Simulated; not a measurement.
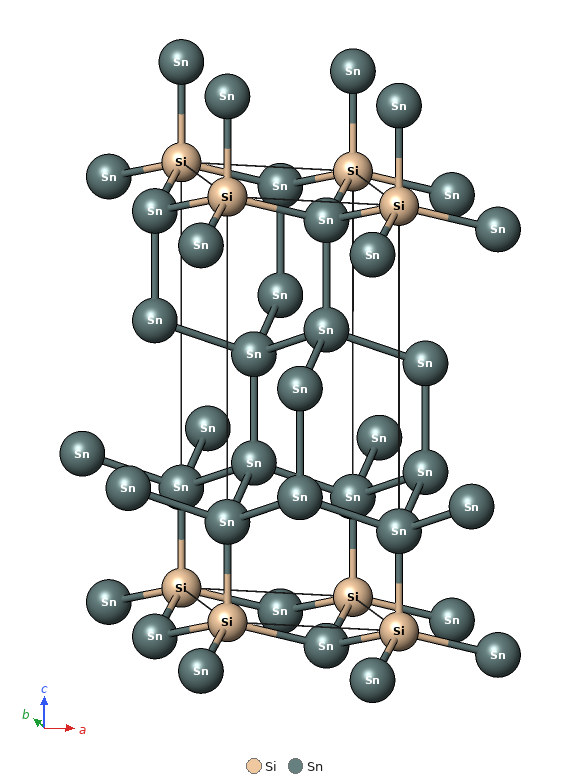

Crystal structure, ball-and-stick style, seen slightly off an axis. The lines enclose the conventional unit cell; boundary atoms appear with their images. The first bonded neighbours in the surrounding cells are also shown.

SiSn5, space group P3m1 (No. 156), a = 4.520 Å, b = 4.520 Å, c = 11.054 Å, α = 90.00°, β = 90.00°, γ = 120.00°. The structure comes from a structure type filled with these elements by a generator (whether the compound takes this form wasn't checked). Earlier steps of the study, as a rule a relaxation of our own, may have changed the cell and positions, so they can lie some per cent off the listed ones. It went into a calculation with the program.

This one geometry was computed with an electronic-structure code (DFT, plane waves, PAW) at four levels of theory: r2SCAN, HSE06, PBE and PBE with spin-orbit coupling. It was relaxed beforehand with r2SCAN.

Which level gives the highest pressure at this volume, and what does that say about its equilibrium volume?

Answer. Highest: PBE (1.6 GPa) and PBE with spin-orbit coupling (1.6 GPa), which points to the largest equilibrium volume. Lowest, with the smallest volume: r2SCAN (0.0 GPa) and HSE06 (-0.2 GPa). Levels within 0.5 GPa of each other can't be told apart.

How does the band gap change with the level of theory?

Answer. All levels give a metal.

Collect the results in a table.

Answer.
| level | cutoff (eV) | k-mesh of the run's cell | gap (eV) | pressure (GPa) |
| --- | --- | --- | --- | --- |
| r2SCAN | 500 | 6×6×2 | metal | 0.0 |
| HSE06 | 420 | 6×6×2 | metal | -0.2 |
| PBE | 420 | 6×6×2 | metal | 1.6 |
| PBE with spin-orbit coupling | 420 | 6×6×2 | metal | 1.6 |

Gaps are taken on the k-mesh, the band path or extra points of each run.

Timing: 4 timed runs behind this (inputs of 6 atoms) needed 9.7 s to 3.6 min of wall time each, on 4 threads of Arm Neoverse V1. For example: r2SCAN single point, 9.7 s; PBE band structure, 12 s; HSE06 single point, 3.6 min. Launch command: `dft run input.yaml --threads 4 --pin off --max-ram 6451MiB --backend cpu --events-out ev --progress --plain --runs-dir out`. This isn't a like-for-like benchmark. The hosts were shared with other jobs. The program was a development build.
